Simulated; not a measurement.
**BSiH₄O₂F (charge −1): single-point calculation**

System: BSiH₄O₂F, charge −1, multiplicity 2.
Method: MP2/def2-SVP, UHF.

The geometry was optimised with B3LYP/def2-SVP.

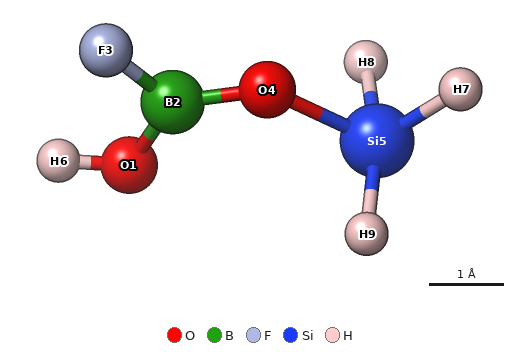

*The structure (ball-and-stick view, seen at a tilt; atoms are numbered from 1 in the order of the input).*

Input file
```yaml
crystal:
  periodic: [false, false, false]
  atoms:
    - {symbol: O, position_ang: [-1.774877, 0.577033, 0.424593]}
    - {symbol: B, position_ang: [-0.469223, 1.039373, 0.334585]}
    - {symbol: F, position_ang: [-0.329916, 2.374693, 0.647385]}
    - {symbol: O, position_ang: [0.572362, 0.327211, -0.008437]}
    - {symbol: Si, position_ang: [0.836788, -1.399137, -0.481127]}
    - {symbol: H, position_ang: [-2.354396, 1.297380, 0.696694]}
    - {symbol: H, position_ang: [2.341196, -1.468316, -0.732906]}
    - {symbol: H, position_ang: [0.395877, -1.016370, -1.971819]}
    - {symbol: H, position_ang: [0.870587, -1.777867, 1.074031]}
basis:
  gaussian:
    orbitals: def2-SVP
total_charge: -1
magnetization:
  spin_polarized: true
  initial_magnetization: 1
correlation:
  method: mp2
  frozen_orbitals: {B: 1, F: 1, H: 0, O: 1, Si: 5}
```

Hardware: 1 thread of Arm Neoverse V1, 24 GiB of memory available, shared host.

Launched with:
```bash
dft run input.yaml --threads 1 --pin off --max-ram 3480MiB --events-out events.jsonl --progress --plain --runs-dir runs
```

What the program printed
```
Functional definition: HF
  name "HF"
  exchange = exact_x
  correlation = 0
897 factors; integrals over basis functions are off by at most 1.3e-3 eV
mean field evaluation 1: about -15370.3268 eV, gradient 2.2e1 eV
mean field evaluation 2: about -15370.3981 eV, gradient 2.2e1 eV
mean field evaluation 4: about -15372.8336 eV, gradient 2.7e0 eV
mean field evaluation 8: about -15372.8927 eV, gradient 3.2e-1 eV
mean field evaluation 16: about -15372.8951 eV, gradient 2.2e-6 eV
mean field -15372.89505508 eV, -564.9434731516 hartree, gradient 2.2e-6 eV, S^2 0.760393; 0 other end points of the search recorded, 0 dependent functions left out
9 core orbitals not correlated: weight in the atoms' cores, before any rotation towards them, 1.000 or more for the frozen orbitals, at most 0.000 for the correlated occupied ones
reference -15372.89505508 eV, -564.9434731516 hartree; 16, 15 occupied and 69, 70 virtual orbitals, 897 factors
second order -20.12173499 eV of doubles, -0.00000000 eV of singles
Total energy: -15393.01679007 eV, -565.6829332737 hartree
```

Results in brief

| quantity | value |
| --- | --- |
| outcome | converged |
| total energy | −565.682933 hartree |
| SCF energy | −564.943473 hartree |
| MP2 energy | −565.682933 hartree |
| correlation energy | −0.739460 hartree |
| basis functions | 94 |
| ⟨S²⟩ | 0.760 |
| SCF solution under orbital rotations | stable |
| wall time | 1.9 s |
| peak memory | 0.18 GiB |
